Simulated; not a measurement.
## Electronic structure of CH4O2Si in real space

Input

```
crystal:
  periodic: [false, false, false]
  atoms:
    - { symbol: C, position_ang: [-0.433, 1.0007, -0.1912] }
    - { symbol: O, position_ang: [0.7867, 0.4248, -0.0754] }
    - { symbol: Si, position_ang: [0.9599, -0.7408, 1.0735] }
    - { symbol: O, position_ang: [0.5645, -2.1742, 0.4416] }
    - { symbol: H, position_ang: [-0.4191, 1.7765, -1.0266] }
    - { symbol: H, position_ang: [-0.7621, 1.5876, 0.7153] }
    - { symbol: H, position_ang: [-1.2256, 0.3167, -0.468] }
    - { symbol: H, position_ang: [0.6207, -2.2484, -0.525] }
basis:
  gaussian: { orbitals: "6-31G*" }
hamiltonian:
  xc: hf
relax:
  f_tol: 0.02
  max_steps: 50
output:
  orbitals: {}
```

Run with:

```sh
dft run input.yaml --threads 1 --pin off --max-ram 2048MiB --backend cpu --events-out ev --progress --plain --runs-dir out
```

The fields are those of the relaxed geometry.

Method: RHF/6-31G*.

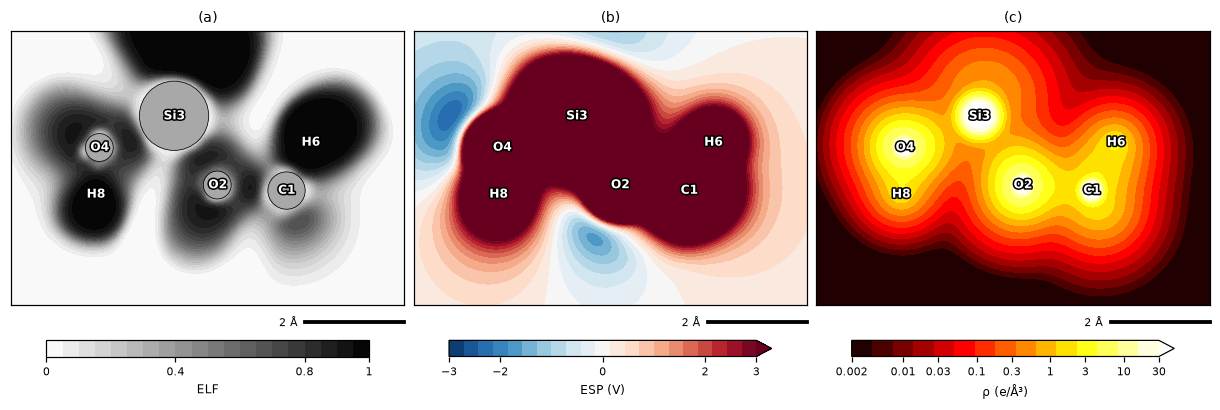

Figure 1. (a) ELF; (b) electrostatic potential; (c) electron density on the plane of atoms C1, O2 and Si3. Grey discs cover the atomic cores in the ELF map.

What does the map show?

- The section cuts through C, O, Si and H sites.
- C–O (1.40 Å): the density is about 2.1 e/Å³ at the midpoint, with its minimum of 1.7 e/Å³ about 0.5 Å from C; the ELF peaks at about 0.90 between the atoms (a shared but strongly polarised pair).
- Si–O (1.64 Å): the density is about 1.2 e/Å³ at the midpoint; the ELF peaks at about 0.90 between the atoms; a polar covalent bond.
- O–H (0.95 Å): ρ is about 3.7 e/Å³ halfway; the ELF climbs to about 1 towards the hydrogen, as it does in any bond to H (a covalent bond by its length).
- C–H (1.09 Å): ρ is about 2.1 e/Å³ halfway; the ELF climbs to about 1 towards the hydrogen; an ordinary covalent bond to hydrogen.
- The ELF also peaks beside O2, O4 and Si3, away from the bonds: lone-pair regions.
- In this plane, outside the dense part of the molecule, the potential is most negative (−2.4 V) near O4.

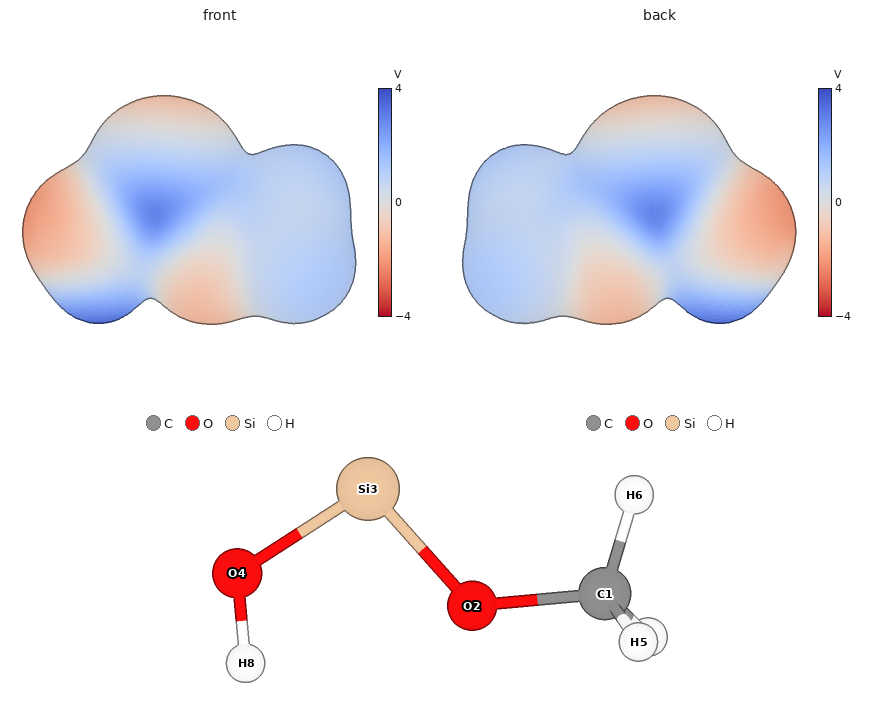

Figure 2. The electrostatic potential painted on the density surface at 0.004 e/bohr³, seen from the front and from behind; red is negative and blue positive. The bare structure is drawn below in the same view.

Describe the electrostatic potential map.

The most negative region (about −2.0 V, or −46 kcal/mol for a unit charge) lies over O4, the most positive (about +3.2 V, or +74 kcal/mol for a unit charge) over H8. O4 is a likely acceptor of a hydrogen bond.

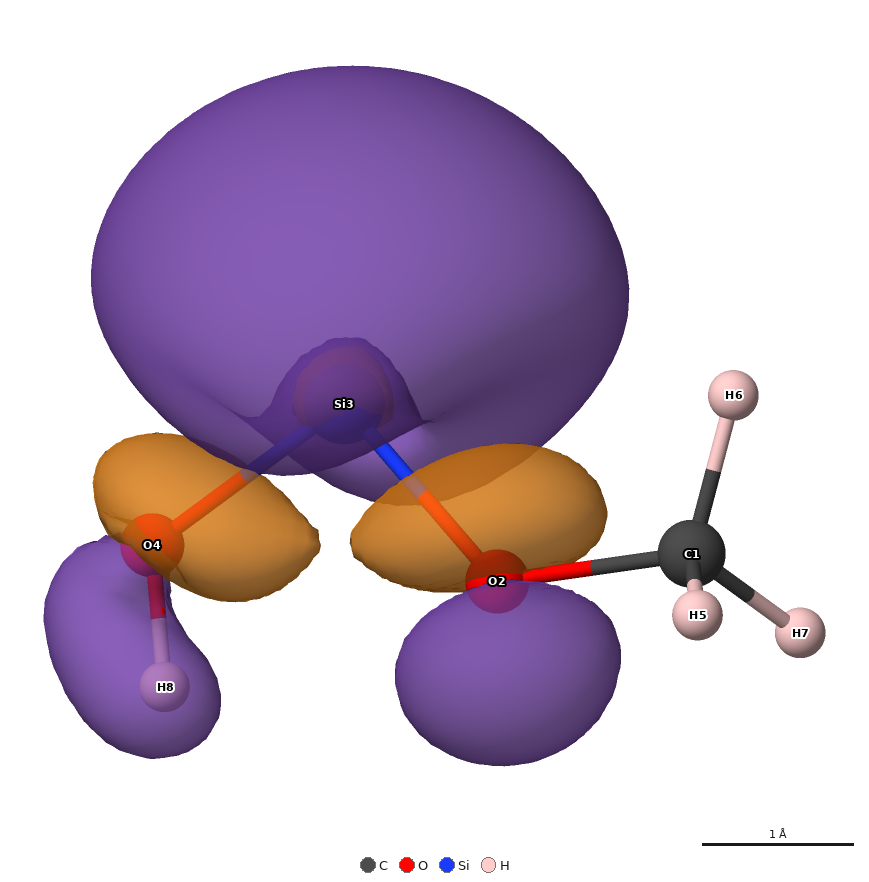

Figure 3. The HOMO at ±0.08 Å⁻³ᐟ² (orange and purple are the two phases), seen at a tilt.

Where does this orbital lie, and at what energy?

By Hirshfeld shares it lies mainly on Si3 (about 80 %) and O2 (about 10 %). Its energy is −9.51 eV.

The run behind this (8 atoms in its input) took 12 s of wall time on one thread of Intel Xeon Platinum 8488C (Sapphire Rapids), with a peak memory of 0.14 GiB. The host was shared, so the time is rough. The program was a development build.
